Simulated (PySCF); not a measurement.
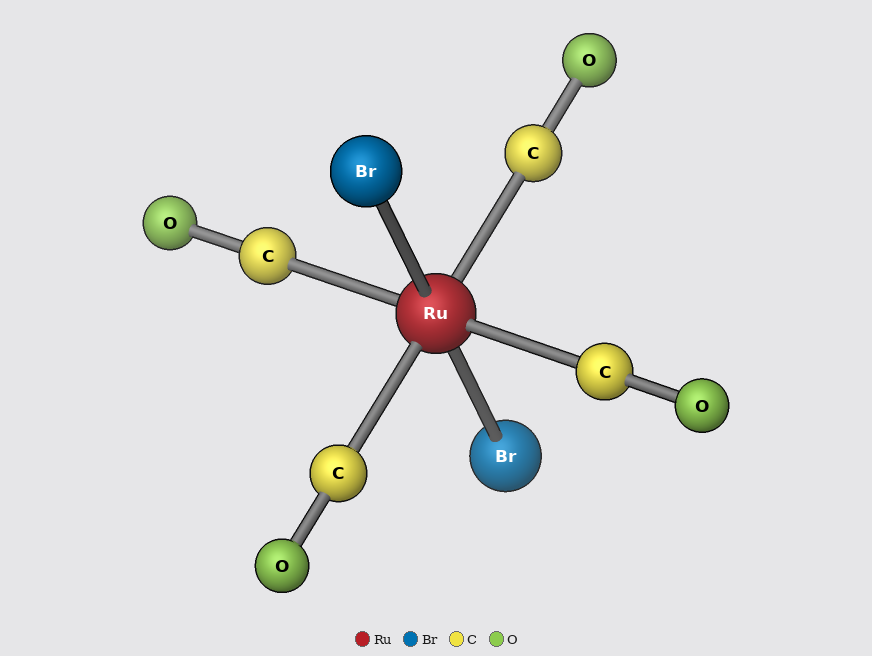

The species is neutral and a spin singlet. Computed geometry: PBE0-D3(BJ)/def2-SVP optimisation. No frequency run is at hand to confirm it as a minimum. Level of theory: CAM-B3LYP/def2-SVPD, gas phase, core potentials on Ru (PySCF 2.14.0). Excitations: vertical, linear response.

What does the calculation give?

The species is C4Br2O4Ru (`[O+]#[C-]->[Ru]([Br])([Br])(<-[C-]#[O+])(<-[C-]#[O+])<-[C-]#[O+]`).
- dipole moment: 0.01 D
- HOMO energy (Kohn–Sham orbital): −8.64 eV
- LUMO energy (Kohn–Sham orbital): −1.65 eV
- HOMO–LUMO gap: 6.99 eV
- mean static polarisability: 138.3 bohr³
- lowest vertical singlet excitation: 3.37 eV
- its oscillator strength: 0.000

The TDDFT CAM-B3LYP/def2-SVPD run behind this (11 atoms in its input) took 5.3 min of wall time on one thread of Intel Xeon 6975P-C, with a peak memory of 1.9 GiB. The host was shared with other jobs.
